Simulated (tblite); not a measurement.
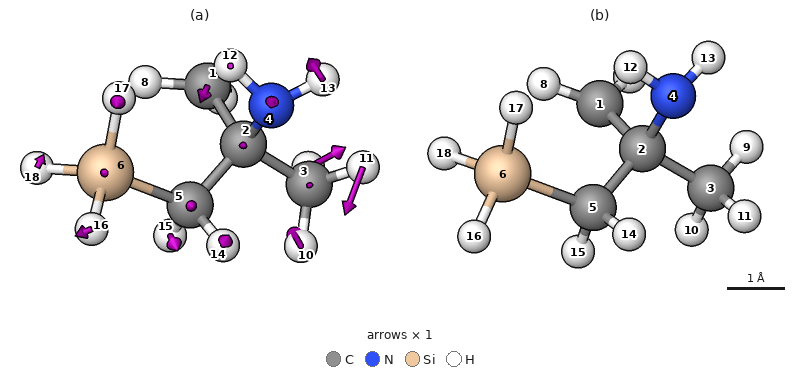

The structure of C4H12NSi (multiplicity 2) before (left) and after (right) a relaxation, at one scale. The purple arrows give the displacements, at their true length.

The picture is a ball-and-stick view, seen at a tilt.

The calculation used GFN2-xTB geometry optimisation, gas phase (tblite). 

Question: Summarise the run.

Answer: Over 127 geometry steps the energy falls by 19.4 kcal/mol. The largest move after the best rigid fit is that of an H atom, 0.95 Å. By element the largest moves are H 0.95 Å, C 0.38 Å, N 0.31 Å, Si 0.13 Å. Some distances before and after: C–C 1.486 → 1.534 Å, C–Si 1.855 → 1.903 Å, C–H 1.135 → 1.092 Å, C–H 1.118 → 1.075 Å. Among the angles between lasting bonds that change: H–C–H 107.7° → 117.6°, C–C–H 111.4° → 119.7°, C–C–H 114.0° → 120.1°. Among other motions, groups turn about C–C by about 65°, C–Si by about 30°. The run took 0.51 s on 1 thread of AMD EPYC 9R45 96-Core Processor, on a shared host.
